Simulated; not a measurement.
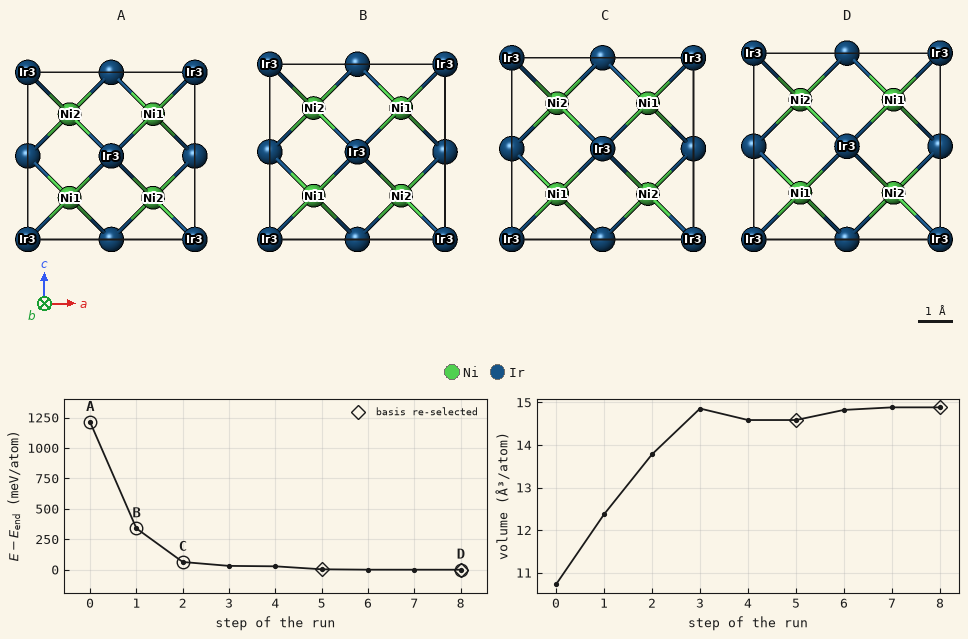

Frames of a relaxation of crystalline Ni$_{2}$Ir (built on the fluorite_225 type) (coarse preliminary run), marked on the history of the run. Style: ball-and-stick. Shown: the conventional cell (4 times the calculation's cell), along the b axis. Lengths and directions refer to the drawn axes.

Case: fluorite type (Fm-3m, No. 225).

Method: DFT PBE, scalar-relativistic, plane waves, PAW. Settings: plane-wave cutoff 420 eV; k-point mesh 6 × 6 × 6; occupations gaussian; smearing width 0.1 eV; no spin polarisation; cell and atoms relaxed; force threshold 0.04 eV/Å; at most 70 steps.

**Describe the path.**

The atoms keep their places relative to the cell (all moves are under 0.005 Å). The volume changes by +38.8 %, with a = b = c 5.049 → 5.632 Å (+11.5 %). Near-neighbour distances that change, for instance: Ni1–Ir3 2.186 → 2.439 Å. The space group stays Fm-3m (No. 225). The energy falls by 1213 meV per atom in 6 accepted moves (8 points after the start). All forces vanish by symmetry, so only the cell relaxes. The pressure goes from 127.62 to 0.05 GPa. The SCF was repeated twice at an unchanged geometry on a basis and grid sized afresh for the cell, which shifted the energy by 24.4 meV per atom at most. Energy changes below include the shifts from bases selected anew. From step 0 to 1: volume +15.3 %, energy −874 meV per atom. From step 1 to 2: volume +11.4 %, energy −276 meV per atom. From step 2 to 8: volume +8.0 %, energy −63.5 meV per atom.

Timing: the PBE cell relaxation behind this (3 atoms in its input) took 12 s on one thread of Arm Neoverse V2, with a peak memory of 0.32 GiB. The command was `dft run input.yaml --threads 1 --pin off --max-ram 2560MiB --backend cpu --events-out ev --progress --plain --runs-dir out`. The host was shared with other jobs. The program was a development build.
